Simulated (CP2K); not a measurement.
# C6H6O (vinylfuran): PBE0/6-31G(d) (spherical functions)

What is the energy change on altering one bond length of C6H6O (vinylfuran) at PBE0/6-31G* (spherical functions)? 

Program for the calculation: CP2K 2026.2.

## 1. The molecule

The species is C6H6O (13 atoms), meant as a singlet with charge 0. SMILES: `C=Cc1ccco1`. Geometry: relaxed at PBE0-D4/def2-TZVP. This is one conformer, not always the lowest.

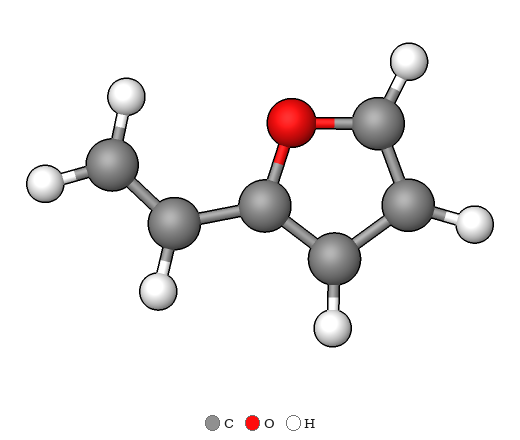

Viewed from a chosen angle; carbon grey, oxygen red, hydrogen white.

## 2. The energy at PBE0/6-31G(d) (spherical functions)

molecule.inp

```
&GLOBAL
 PROJECT_NAME molecule
 RUN_TYPE ENERGY
 PRINT_LEVEL MEDIUM
&END GLOBAL

&FORCE_EVAL
 METHOD Quickstep
 &DFT
  BASIS_SET_FILE_NAME ./6_31gs.basis
  POTENTIAL_FILE_NAME POTENTIAL
  CHARGE 0
  MULTIPLICITY 1
  ! Quickstep
  &QS
   METHOD GAPW
   EPS_DEFAULT 1.0E-10
  &END QS
  &MGRID
   CUTOFF 280
   REL_CUTOFF 50
   NGRIDS 4
  &END MGRID
  &POISSON
   PERIODIC NONE
   POISSON_SOLVER MULTIPOLE
  &END POISSON
  ! self-consistent field
  &SCF
   SCF_GUESS ATOMIC
   EPS_SCF 1.0E-07
   MAX_SCF 80
   ADDED_MOS 3
   &DIAGONALIZATION
    ALGORITHM STANDARD
   &END DIAGONALIZATION
   &MIXING
    METHOD DIRECT_P_MIXING
    ALPHA 0.4
   &END MIXING
  &END SCF
  &XC
   &XC_FUNCTIONAL
    &HYB_GGA_XC_PBEH
    &END HYB_GGA_XC_PBEH
   &END XC_FUNCTIONAL
   ! exact exchange
   &HF
    FRACTION 0.25
    &SCREENING
     EPS_SCHWARZ 1.0E-10
     SCREEN_ON_INITIAL_P F
    &END SCREENING
    &INTERACTION_POTENTIAL
     POTENTIAL_TYPE COULOMB
    &END INTERACTION_POTENTIAL
    &MEMORY
     MAX_MEMORY 1050
    &END MEMORY
   &END HF
  &END XC
  &PRINT
   &MOMENTS
    PERIODIC F
    REFERENCE COM
    MAX_MOMENT 1
   &END MOMENTS
   &MO ON
    ENERGIES T
    OCCUPATION_NUMBERS T
    NDIGITS 6
    &EACH
     QS_SCF 0
    &END EACH
    ADD_LAST NUMERIC
   &END MO
   &LOWDIN ON
   &END LOWDIN
   &HIRSHFELD OFF
   &END HIRSHFELD
  &END PRINT
 &END DFT
 ! atoms, cell and kinds
 &SUBSYS
  ! vacuum box
  &CELL
   ABC [angstrom] 11.8 10.7 11.7
   PERIODIC NONE
  &END CELL
  &COORD
   UNIT bohr
   C      3.0205382     1.3859251     3.3487837
   C      2.3699055    -0.4404952     1.7421385
   C      0.2702308    -0.3615046     0.0207870
   C     -0.5986652    -2.0700060    -1.7026432
   C     -2.7489846    -0.9601698    -2.8689822
   C     -3.0301758     1.3356584    -1.7729411
   O     -1.2196292     1.7264538    -0.0217319
   H      1.9594570     3.1325990     3.4693482
   H      4.6360651     1.1714412     4.5844756
   H      3.4659467    -2.1729961     1.6601244
   H      0.2139170    -3.9003947    -2.0807774
   H     -3.9285516    -1.7585791    -4.3255831
   H     -4.3715034     2.8464945    -2.0250305
  &END COORD
  &TOPOLOGY
   &CENTER_COORDINATES
   &END CENTER_COORDINATES
  &END TOPOLOGY
  &KIND C
   BASIS_SET 6-31Gs
   POTENTIAL ALL
   LEBEDEV_GRID 194
   RADIAL_GRID 100
  &END KIND
  &KIND O
   BASIS_SET 6-31Gs
   POTENTIAL ALL
   LEBEDEV_GRID 194
   RADIAL_GRID 100
  &END KIND
  &KIND H
   BASIS_SET 6-31Gs
   POTENTIAL ALL
   LEBEDEV_GRID 194
   RADIAL_GRID 100
  &END KIND
 &END SUBSYS
&END FORCE_EVAL
```

Started as:

```bash
$ OMP_NUM_THREADS=1 cp2k.psmp molecule.inp > molecule.out
```

Standard output, cut to the lines that bear on the results:

```text
CP2K| version string:                                       CP2K version 2026.2
[...]
 GLOBAL| Method name                                                        CP2K
[...]
 GLOBAL| Run type                                                         ENERGY
[...]
 DFT| Spin restricted Kohn-Sham (RKS) calculation                            RKS
 DFT| Multiplicity                                                             1
[...]
 DFT| Charge                                                                   0
[...]
 FUNCTIONAL| HYB_GGA_XC_PBEH:
[...]
 QS| Method:                                                                GAPW
[...]
 QS| Density cutoff [a.u.]:                                                140.0
[...]
 QS| Relative density cutoff [a.u.]:                                        25.0
[...]
                             - Atoms:                                         13
[...]
                             - Spherical basis functions:                    110
[...]
 Number of electrons:                                                         50
[...]
     1 P_Mix/Diag. 0.40E+00    5.3     0.55059603      -308.9532563905 -3.09E+02
[...]
    17 DIIS/Diag.  0.15E-06    1.5     0.00000005      -307.0617981561 -3.41E-13
  *** SCF run converged in    17 steps ***
[...]
  Overlap energy of the core charge distribution:               0.00001810751154
  Self energy of the core charge distribution:               -256.04944369539214
  Core Hamiltonian energy:                                    -47.27523084929734
  Hartree energy:                                              95.34074678573171
  Exchange-correlation energy:                                -13.16815613243715
  Hartree-Fock Exchange energy:                               -10.36923605714431
[...]
                     Mulliken Population Analysis
 #  Atom  Element  Kind  Atomic population                           Net charge
       1     C        1          6.406435                             -0.406435
       2     C        1          6.152372                             -0.152372
       3     C        1          5.679062                              0.320938
       4     C        1          6.241873                             -0.241873
       5     C        1          6.231609                             -0.231609
       6     C        1          5.933618                              0.066382
       7     O        2          8.444231                             -0.444231
       8     H        3          0.813875                              0.186125
       9     H        3          0.825706                              0.174294
      10     H        3          0.823442                              0.176558
      11     H        3          0.820037                              0.179963
      12     H        3          0.818842                              0.181158
[...]
  Dipole moment [Debye]
    X= -0.2636172E+00 Y= -0.4849219E+00 Z= -0.5000046E+00  Total=      0.7447469
 ENERGY| Total FORCE_EVAL ( QS ) energy [hartree]           -307.061798156122791
[...]
```

Run time: 30 s. Hardware: 1 thread of Arm Neoverse V2, shared host; peak memory 0.79 GiB.

## 3. The distorted shape, same level

job.inp

```
&GLOBAL
   PROJECT_NAME job
   RUN_TYPE ENERGY
   PRINT_LEVEL MEDIUM
&END

&FORCE_EVAL
   METHOD QS
   &DFT
      BASIS_SET_FILE_NAME ./6_31gs.basis
      POTENTIAL_FILE_NAME POTENTIAL
      &QS
         METHOD GAPW
         EPS_DEFAULT 1.0E-10
      &END
      &MGRID
         CUTOFF 280
         REL_CUTOFF 50
         NGRIDS 4
      &END
      &POISSON
         PERIODIC NONE
         POISSON_SOLVER MULTIPOLE
      &END
      &SCF
         SCF_GUESS ATOMIC
         EPS_SCF 1.0E-07
         MAX_SCF 80
         ADDED_MOS 10
         &DIAGONALIZATION
            ALGORITHM STANDARD
         &END
         &MIXING
            METHOD DIRECT_P_MIXING
            ALPHA 0.4
         &END
      &END
      &XC
         &XC_FUNCTIONAL
            &HYB_GGA_XC_PBEH
            &END
         &END
         &HF
            FRACTION 0.25
            &SCREENING
               EPS_SCHWARZ 1.0E-10
            &END
            &MEMORY
               MAX_MEMORY 1050
            &END
         &END
      &END
      &PRINT
         &MOMENTS
            PERIODIC F
            REFERENCE COM
            MAX_MOMENT 1
         &END
         &MO ON
            ENERGIES T
            OCCUPATION_NUMBERS T
            NDIGITS 6
            &EACH
               QS_SCF 0
            &END
            ADD_LAST NUMERIC
         &END
         &LOWDIN ON
         &END
         &HIRSHFELD OFF
         &END
         &MO_MOLDEN ON
            NDIGITS 8
         &END
      &END
   &END
   ! structure
   &SUBSYS
      &CELL
         ABC 12.1 11 11.7
         PERIODIC NONE
      &END
      &COORD
         SCALED T
         C    0.64097893   0.57385277   0.64560684
         C    0.61252438   0.48598914   0.57294017
         C    0.52069793   0.48978914   0.49508547
         C    0.48269793   0.40759823   0.41713675
         C    0.38865661   0.46098914   0.36438462
         C    0.37635909   0.57143459   0.41395726
         O    0.45554091   0.59023459   0.49316239
         H    0.59457397   0.65788005   0.65105983
         H    0.71163182   0.56353459   0.70149573
         H    0.66045826   0.40264368   0.56923077
         H    0.51823512   0.31954368   0.40003419
         H    0.33706983   0.42258005   0.29850427
         H    0.28836818   0.68045632   0.39685487
      &END
      &KIND C
         BASIS_SET 6-31Gs
         POTENTIAL ALL
         LEBEDEV_GRID 194
         RADIAL_GRID 100
      &END
      &KIND O
         BASIS_SET 6-31Gs
         POTENTIAL ALL
         LEBEDEV_GRID 194
         RADIAL_GRID 100
      &END
      &KIND H
         BASIS_SET 6-31Gs
         POTENTIAL ALL
         LEBEDEV_GRID 194
         RADIAL_GRID 100
      &END
   &END
&END
```

Started as:

```bash
$ OMP_NUM_THREADS=1 cp2k.psmp job.inp > job.out
```

Standard output, cut to the lines that bear on the results:

```text
CP2K| version string:                                       CP2K version 2026.2
[...]
 GLOBAL| Method name                                                        CP2K
[...]
 GLOBAL| Run type                                                         ENERGY
[...]
 DFT| Spin restricted Kohn-Sham (RKS) calculation                            RKS
 DFT| Multiplicity                                                             1
[...]
 DFT| Charge                                                                   0
[...]
 FUNCTIONAL| HYB_GGA_XC_PBEH:
[...]
 QS| Method:                                                                GAPW
[...]
 QS| Density cutoff [a.u.]:                                                140.0
[...]
 QS| Relative density cutoff [a.u.]:                                        25.0
[...]
                             - Atoms:                                         13
[...]
                             - Spherical basis functions:                    110
[...]
 Number of electrons:                                                         50
[...]
     1 P_Mix/Diag. 0.40E+00    5.4     0.53838588      -308.7721803504 -3.09E+02
[...]
    16 DIIS/Diag.  0.15E-06    1.5     0.00000007      -306.9787565553 -1.08E-12
  *** SCF run converged in    16 steps ***
[...]
  Overlap energy of the core charge distribution:               0.00001689425759
  Self energy of the core charge distribution:               -256.04944369539214
  Core Hamiltonian energy:                                    -47.61097995471530
  Hartree energy:                                              95.65145750085495
  Exchange-correlation energy:                                -13.06657625179078
  Hartree-Fock Exchange energy:                               -10.32870464678706
[...]
  Dipole moment [Debye]
    X= -0.5486616E-01 Y= -0.6565691E+00 Z= -0.4244206E+00  Total=      0.7837258
 ENERGY| Total FORCE_EVAL ( QS ) energy [hartree]           -306.978756555294240
[...]
```

Run time: 30 s. Hardware: 1 thread of Arm Neoverse V2, shared host; peak memory 0.88 GiB.

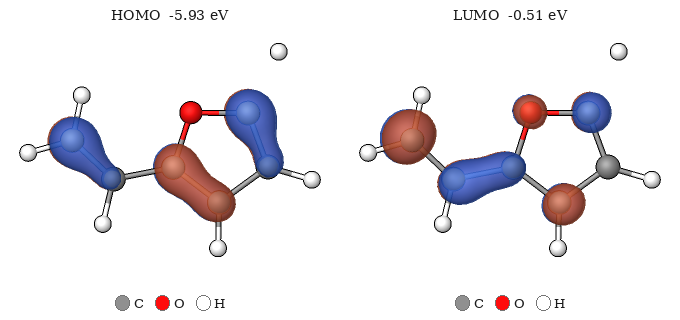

Frontier orbitals of this run, surfaces at ±0.2 Å^-3/2.

## 4. What came out

At PBE0/6-31G* (spherical functions):

```
                                                          quantity          value
                                         first shape: total energy  -307.06180 Eh
                                        first shape: dipole moment         0.74 D
                                          first shape: HOMO energy       -5.86 eV
                                          first shape: LUMO energy       -0.45 eV
                                        first shape: HOMO–LUMO gap        5.41 eV
                                     distorted shape: total energy  -306.97876 Eh
                                    distorted shape: dipole moment         0.78 D
                                      distorted shape: HOMO energy       -5.93 eV
                                      distorted shape: LUMO energy       -0.51 eV
                                    distorted shape: HOMO–LUMO gap        5.42 eV
energy change with the C6–H13 bond stretched from 1.077 to 1.616 Å       2.260 eV
```

**Reading.** With the C6–H13 bond stretched from 1.077 to 1.616 Å the energy rises by 2.26 eV (218 kJ/mol). The first shape isn't relaxed at this level, so the change isn't measured from a minimum.
